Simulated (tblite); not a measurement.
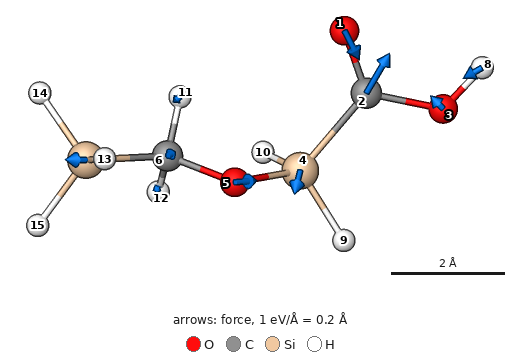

Starting geometry of C2H8O3Si2 with the computed forces as blue arrows. Style: ball-and-stick. Shown at a tilt.

Computed with GFN2-xTB geometry optimisation, gas phase (tblite). 

What follows when this structure is relaxed?

It isn't relaxed: the largest force vector, on a C atom, is 4.41 eV/Å. The final displacements have little in common with the starting forces (cosine between the two patterns 0.15). The largest move after the best rigid fit is that of an H atom, 1.14 Å. By element the largest moves are H 1.14 Å, O 0.89 Å, C 0.47 Å, Si 0.38 Å. Some distances before and after: O–Si 1.734 → 1.609 Å, C–Si 1.845 → 1.924 Å, C–Si 1.829 → 1.906 Å, C–O 1.414 → 1.339 Å. Bond angles that change, for instance: Si–O–C 102.9° → 131.7°, C–O–H 119.2° → 110.5°, O–Si–H 109.5° → 101.1°. Among other motions, groups turn about O–Si by about 60°, C–Si by about 40°, C–Si by about 30°. The energy falls by 1.265 eV in 108 geometry steps. The run took 0.73 s on 1 thread of Arm Neoverse V1, with other jobs on the host.
